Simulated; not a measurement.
# An O vacancy in spinel ZnGa2O4, 55 atoms, charge 0, part 2 of 2

PAW.

### Step 4. Nudged elastic band for the jump

in.yaml reads:

```yaml
crystal:
  lattice:
    - [8.340016, 0.000000, 0.000000]
    - [0.000000, 8.340016, 0.000000]
    - [0.000000, 0.000000, 8.340016]
  atoms:
    - { symbol: Zn, position: [0.875550, 0.376476, 0.374248] }
    - { symbol: Zn, position: [0.376014, 0.875826, 0.374308] }
    - { symbol: Zn, position: [0.375711, 0.376298, 0.874870] }
    - { symbol: Zn, position: [0.125737, 0.125985, 0.124631] }
    - { symbol: Zn, position: [0.874933, 0.875339, 0.875058] }
    - { symbol: Zn, position: [0.603315, 0.604113, 0.146692] }
    - { symbol: Zn, position: [0.625639, 0.126046, 0.625100] }
    - { symbol: Zn, position: [0.125503, 0.626201, 0.625253] }
    - { symbol: Ga, position: [0.500854, 0.998098, 0.000988] }
    - { symbol: Ga, position: [0.750728, 0.250552, 0.999686] }
    - { symbol: Ga, position: [0.749382, 0.997779, 0.249369] }
    - { symbol: Ga, position: [0.997725, 0.501320, 0.001290] }
    - { symbol: Ga, position: [0.249998, 0.751265, 0.999540] }
    - { symbol: Ga, position: [0.000621, 0.001138, 0.499333] }
    - { symbol: Ga, position: [0.502225, 0.502814, 0.498074] }
    - { symbol: Ga, position: [0.250960, 0.251693, 0.499167] }
    - { symbol: Ga, position: [0.253636, 0.503086, 0.247748] }
    - { symbol: Ga, position: [0.502345, 0.252831, 0.247809] }
    - { symbol: Ga, position: [0.750665, 0.751064, 0.500027] }
    - { symbol: Ga, position: [0.250904, 0.001190, 0.749469] }
    - { symbol: Ga, position: [0.749238, 0.501277, 0.752630] }
    - { symbol: Ga, position: [0.997830, 0.749628, 0.249634] }
    - { symbol: Ga, position: [0.000727, 0.251307, 0.749692] }
    - { symbol: Ga, position: [0.500888, 0.749705, 0.752612] }
    - { symbol: O, position: [0.511411, 0.014227, 0.238992] }
    - { symbol: O, position: [0.739673, 0.239243, 0.238758] }
    - { symbol: O, position: [0.511966, 0.238976, 0.010358] }
    - { symbol: O, position: [0.738985, 0.011952, 0.011283] }
    - { symbol: O, position: [0.014401, 0.511634, 0.239136] }
    - { symbol: O, position: [0.238774, 0.740432, 0.238708] }
    - { symbol: O, position: [0.011482, 0.739448, 0.011366] }
    - { symbol: O, position: [0.238580, 0.512595, 0.010227] }
    - { symbol: O, position: [0.012021, 0.012464, 0.738251] }
    - { symbol: O, position: [0.239932, 0.240345, 0.737457] }
    - { symbol: O, position: [0.012813, 0.240337, 0.510424] }
    - { symbol: O, position: [0.239932, 0.013414, 0.510230] }
    - { symbol: O, position: [0.264689, 0.265012, 0.259969] }
    - { symbol: O, position: [0.490772, 0.265019, 0.485678] }
    - { symbol: O, position: [0.264294, 0.491188, 0.486040] }
    - { symbol: O, position: [0.511202, 0.511656, 0.736592] }
    - { symbol: O, position: [0.738922, 0.739256, 0.738696] }
    - { symbol: O, position: [0.511745, 0.740132, 0.511603] }
    - { symbol: O, position: [0.739622, 0.512173, 0.511538] }
    - { symbol: O, position: [0.758368, 0.758504, 0.261542] }
    - { symbol: O, position: [0.988469, 0.988894, 0.260605] }
    - { symbol: O, position: [0.989276, 0.762326, 0.488519] }
    - { symbol: O, position: [0.761817, 0.989778, 0.488375] }
    - { symbol: O, position: [0.761975, 0.262274, 0.761026] }
    - { symbol: O, position: [0.988254, 0.489915, 0.761926] }
    - { symbol: O, position: [0.989325, 0.262325, 0.988564] }
    - { symbol: O, position: [0.758189, 0.489326, 0.992394] }
    - { symbol: O, position: [0.261972, 0.762500, 0.760865] }
    - { symbol: O, position: [0.489594, 0.988756, 0.761748] }
    - { symbol: O, position: [0.488865, 0.758728, 0.992349] }
    - { symbol: O, position: [0.261926, 0.989801, 0.988336] }
  symmetry: { detect: false }
kpoints:
  mp_grid: { grid: [1, 1, 1], shift: [0.25, 0.25, 0.25] }
hamiltonian:
  xc: pbesol
scf:
  occupations: { method: fermi_dirac, width: 0.01 }
neb:
  images: 5
  f_tol: 0.06
  max_iterations: 90
  relax_end_points: true
  final_atoms:
    - { symbol: Zn, position: [0.875550, 0.376476, 0.374248] }
    - { symbol: Zn, position: [0.376014, 0.875826, 0.374308] }
    - { symbol: Zn, position: [0.375711, 0.376298, 0.874870] }
    - { symbol: Zn, position: [0.125737, 0.125985, 0.124631] }
    - { symbol: Zn, position: [0.874933, 0.875339, 0.875058] }
    - { symbol: Zn, position: [0.603315, 0.604113, 0.146692] }
    - { symbol: Zn, position: [0.625639, 0.126046, 0.625100] }
    - { symbol: Zn, position: [0.125503, 0.626201, 0.625253] }
    - { symbol: Ga, position: [0.500854, 0.998098, 0.000988] }
    - { symbol: Ga, position: [0.750728, 0.250552, 0.999686] }
    - { symbol: Ga, position: [0.749382, 0.997779, 0.249369] }
    - { symbol: Ga, position: [0.997725, 0.501320, 0.001290] }
    - { symbol: Ga, position: [0.249998, 0.751265, 0.999540] }
    - { symbol: Ga, position: [0.000621, 0.001138, 0.499333] }
    - { symbol: Ga, position: [0.502225, 0.502814, 0.498074] }
    - { symbol: Ga, position: [0.250960, 0.251693, 0.499167] }
    - { symbol: Ga, position: [0.253636, 0.503086, 0.247748] }
    - { symbol: Ga, position: [0.502345, 0.252831, 0.247809] }
    - { symbol: Ga, position: [0.750665, 0.751064, 0.500027] }
    - { symbol: Ga, position: [0.250904, 0.001190, 0.749469] }
    - { symbol: Ga, position: [0.749238, 0.501277, 0.752630] }
    - { symbol: Ga, position: [0.997830, 0.749628, 0.249634] }
    - { symbol: Ga, position: [0.000727, 0.251307, 0.749692] }
    - { symbol: Ga, position: [0.500888, 0.749705, 0.752612] }
    - { symbol: O, position: [0.511411, 0.014227, 0.238992] }
    - { symbol: O, position: [0.739673, 0.239243, 0.238758] }
    - { symbol: O, position: [0.511966, 0.238976, 0.010358] }
    - { symbol: O, position: [0.738985, 0.011952, 0.011283] }
    - { symbol: O, position: [0.014401, 0.511634, 0.239136] }
    - { symbol: O, position: [0.238774, 0.740432, 0.238708] }
    - { symbol: O, position: [0.011482, 0.739448, 0.011366] }
    - { symbol: O, position: [0.238580, 0.512595, 0.010227] }
    - { symbol: O, position: [0.012021, 0.012464, 0.738251] }
    - { symbol: O, position: [0.239932, 0.240345, 0.737457] }
    - { symbol: O, position: [0.012813, 0.240337, 0.510424] }
    - { symbol: O, position: [0.239932, 0.013414, 0.510230] }
    - { symbol: O, position: [0.488690, 0.488690, 0.261310] }
    - { symbol: O, position: [0.490772, 0.265019, 0.485678] }
    - { symbol: O, position: [0.264294, 0.491188, 0.486040] }
    - { symbol: O, position: [0.511202, 0.511656, 0.736592] }
    - { symbol: O, position: [0.738922, 0.739256, 0.738696] }
    - { symbol: O, position: [0.511745, 0.740132, 0.511603] }
    - { symbol: O, position: [0.739622, 0.512173, 0.511538] }
    - { symbol: O, position: [0.758368, 0.758504, 0.261542] }
    - { symbol: O, position: [0.988469, 0.988894, 0.260605] }
    - { symbol: O, position: [0.989276, 0.762326, 0.488519] }
    - { symbol: O, position: [0.761817, 0.989778, 0.488375] }
    - { symbol: O, position: [0.761975, 0.262274, 0.761026] }
    - { symbol: O, position: [0.988254, 0.489915, 0.761926] }
    - { symbol: O, position: [0.989325, 0.262325, 0.988564] }
    - { symbol: O, position: [0.758189, 0.489326, 0.992394] }
    - { symbol: O, position: [0.261972, 0.762500, 0.760865] }
    - { symbol: O, position: [0.489594, 0.988756, 0.761748] }
    - { symbol: O, position: [0.488865, 0.758728, 0.992349] }
    - { symbol: O, position: [0.261926, 0.989801, 0.988336] }
```

The run is started by

```console
> dft run in.yaml --threads 8 --pin off --max-ram 118750MiB --runs-dir r --events-out ev --progress --plain --backend cuda --devices 0, --max-vram 170GiB
```

Only the run's report was kept, not its log:

```csv
item,value
plane waves,11363
k points,1
bands,300
electrons,490
SCF iterations of the last step,6
free energy (eV),-103541.2570
E at zero smearing (eV),-103541.2570
Fermi energy (eV),11.242
largest force (eV/Å),0.014 on atom 23
```

Run time: 25 s. Hardware: 1 × NVIDIA GB200 with 8 threads of Arm Neoverse-V2, shared host; peak host memory 2.3 GiB.

Images of the final band:

```csv
image,path (Å),energy (eV),O37: x,y,z (Å)
0,0.00,0.000,2.208,2.211,2.169
1,0.55,0.654,2.448,2.452,1.933
2,1.10,2.276,2.779,2.782,1.753
3,1.65,3.266,3.147,3.151,1.692
4,2.20,2.256,3.506,3.510,1.749
5,2.74,0.688,3.823,3.827,1.937
6,3.29,0.082,4.049,4.053,2.166
```

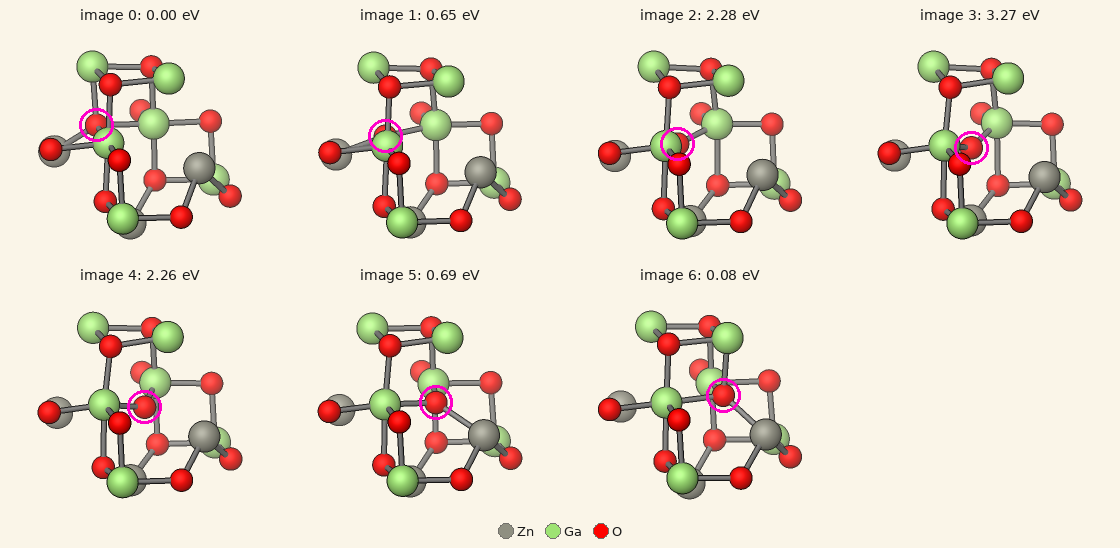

The atoms about the path in each image; O37 is ringed.

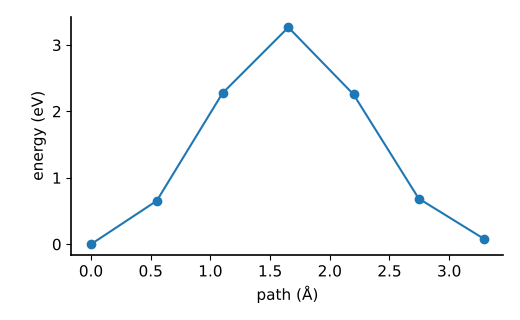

Energy along the path.

At the highest image the nearest atoms to O37 are Ga17 at 1.77 Å, Ga18 at 1.77 Å, O32 at 2.47 Å, O27 at 2.47 Å, Zn3 at 2.51 Å.

The barrier read from these images is 3.27 eV, at the single k point (¼, ¼, ¼) in a cell of 55 atoms.

### Step 5. HSE06 on the same atoms

in.yaml reads:

```yaml
crystal:
  lattice:
    - [8.340016, 0.000000, 0.000000]
    - [0.000000, 8.340016, 0.000000]
    - [0.000000, 0.000000, 8.340016]
  atoms:
    - { symbol: Zn, position: [0.874673, 0.375606, 0.379057] }
    - { symbol: Zn, position: [0.375187, 0.875096, 0.379056] }
    - { symbol: Zn, position: [0.375692, 0.376105, 0.902225] }
    - { symbol: Zn, position: [0.125496, 0.125914, 0.122234] }
    - { symbol: Zn, position: [0.874984, 0.875402, 0.869782] }
    - { symbol: Zn, position: [0.618355, 0.618772, 0.128383] }
    - { symbol: Zn, position: [0.628179, 0.122408, 0.629451] }
    - { symbol: Zn, position: [0.121987, 0.628601, 0.629453] }
    - { symbol: Ga, position: [0.505395, 0.995828, 0.996652] }
    - { symbol: Ga, position: [0.754065, 0.245857, 0.996420] }
    - { symbol: Ga, position: [0.755077, 0.994882, 0.248659] }
    - { symbol: Ga, position: [0.995410, 0.505815, 0.996654] }
    - { symbol: Ga, position: [0.245440, 0.754481, 0.996423] }
    - { symbol: Ga, position: [0.001344, 0.001765, 0.501338] }
    - { symbol: Ga, position: [0.498279, 0.498700, 0.513025] }
    - { symbol: Ga, position: [0.253134, 0.253553, 0.514419] }
    - { symbol: Ga, position: [0.230412, 0.520380, 0.258641] }
    - { symbol: Ga, position: [0.519950, 0.230845, 0.258629] }
    - { symbol: Ga, position: [0.749340, 0.749760, 0.501242] }
    - { symbol: Ga, position: [0.252248, 0.002849, 0.751308] }
    - { symbol: Ga, position: [0.747695, 0.498895, 0.751944] }
    - { symbol: Ga, position: [0.994459, 0.755502, 0.248659] }
    - { symbol: Ga, position: [0.002431, 0.252668, 0.751306] }
    - { symbol: Ga, position: [0.498477, 0.748114, 0.751943] }
    - { symbol: O, position: [0.513795, 0.005172, 0.239691] }
    - { symbol: O, position: [0.745809, 0.236217, 0.239606] }
    - { symbol: O, position: [0.525980, 0.224011, 0.998011] }
    - { symbol: O, position: [0.745060, 0.006178, 0.013391] }
    - { symbol: O, position: [0.004747, 0.514220, 0.239693] }
    - { symbol: O, position: [0.235794, 0.746232, 0.239608] }
    - { symbol: O, position: [0.005760, 0.745478, 0.013393] }
    - { symbol: O, position: [0.223598, 0.526392, 0.998025] }
    - { symbol: O, position: [0.013508, 0.013927, 0.738242] }
    - { symbol: O, position: [0.241879, 0.242296, 0.745764] }
    - { symbol: O, position: [0.016526, 0.241506, 0.510594] }
    - { symbol: O, position: [0.241086, 0.016946, 0.510596] }
    - { symbol: O, position: [0.377303, 0.377752, 0.202893] }
    - { symbol: O, position: [0.489724, 0.262155, 0.489705] }
    - { symbol: O, position: [0.261733, 0.490145, 0.489705] }
    - { symbol: O, position: [0.508774, 0.509192, 0.745184] }
    - { symbol: O, position: [0.737135, 0.737554, 0.738196] }
    - { symbol: O, position: [0.509678, 0.735243, 0.511510] }
    - { symbol: O, position: [0.734822, 0.510098, 0.511510] }
    - { symbol: O, position: [0.758543, 0.758965, 0.263003] }
    - { symbol: O, position: [0.991665, 0.992087, 0.263505] }
    - { symbol: O, position: [0.988277, 0.762873, 0.488420] }
    - { symbol: O, position: [0.762452, 0.988698, 0.488419] }
    - { symbol: O, position: [0.766177, 0.260528, 0.758178] }
    - { symbol: O, position: [0.984065, 0.490592, 0.758589] }
    - { symbol: O, position: [0.990713, 0.264523, 0.989718] }
    - { symbol: O, position: [0.759140, 0.486955, 0.990457] }
    - { symbol: O, position: [0.260109, 0.766594, 0.758180] }
    - { symbol: O, position: [0.490172, 0.984484, 0.758588] }
    - { symbol: O, position: [0.486536, 0.759557, 0.990457] }
    - { symbol: O, position: [0.264104, 0.991129, 0.989719] }
  symmetry: { detect: false }
kpoints:
  mp_grid: { grid: [1, 1, 1], shift: [0.25, 0.25, 0.25] }
hamiltonian:
  xc: hse06
scf:
  occupations: { method: fermi_dirac, width: 0.01 }
output:
  forces: true
  eigenvalues: true
  populations: true
  eigenstates: { kpoints: [[0.25, 0.25, 0.25]], e_range: [-6.0, 6.0], localisation: true }
```

The run is started by

```console
> dft run in.yaml --threads 8 --pin off --max-ram 118750MiB --runs-dir r --events-out ev --progress --plain --backend cuda --devices 0, --max-vram 170GiB
```

The log of this run was not kept. Its report gave:

```csv
item,value
plane waves,11363
k points,1
bands,300
electrons,490
SCF iterations,24
outer exchange loops,3
free energy (eV),-104688.6766
E at zero smearing (eV),-104688.6766
Fermi energy (eV),11.559
largest force (eV/Å),0.364 on atom 44
```

Run time: 11 s. Hardware: 1 × NVIDIA GB200 with 8 threads of Arm Neoverse-V2, shared host; peak host memory 2.7 GiB.

The program warns that the k points sampled are too few to trust the gap.

Top filled level 10.930 eV, lowest empty level 12.187 eV: 1.26 eV apart at the single k point (¼, ¼, ¼).

The states next to the gap (eigenstates.tsv), from the top filled level:

```csv
level (eV),spin,filling,atoms sharing it,main element,its share,largest atom
0.00,both,2.00,21.3,O,0.49,Zn6 (0.13)
1.26,both,0.00,13.7,O,0.47,Zn4 (0.17)
```

### Step 6. What came out

The summary covers parts 1 to 2.

```
                   level        time  top filled to lowest empty (eV)
      PBEsol, relaxation   4 s (GPU)                             2.28
                   HSE06  11 s (GPU)                             3.38
HSE06, at the band's top  11 s (GPU)                             1.26
```

```
                   quantity                             value
                 relaxation  6 recorded steps, 0.56 eV gained
              largest shift                      0.34 Å (Zn6)
barrier forwards, backwards                     3.27, 3.18 eV
                       jump                       O by 2.60 Å
            band iterations                                13
    top less start by HSE06                           3.78 eV
```

The relaxation lowers the energy by 0.56 eV; the largest shift is 0.34 Å (Zn6). The PBEsol barrier is 3.27 eV forwards and 3.18 eV back, about 126 times kT at 300 K. The cell's size and k points aren't converged for it. The top is a first-order saddle. On the same two geometries HSE06 gives 3.78 eV. At the same k points, PBEsol gives a spacing 1.10 eV smaller than the 3.38 eV of HSE06. In a defect cell this spacing can involve defect levels, so it need not be the gap.
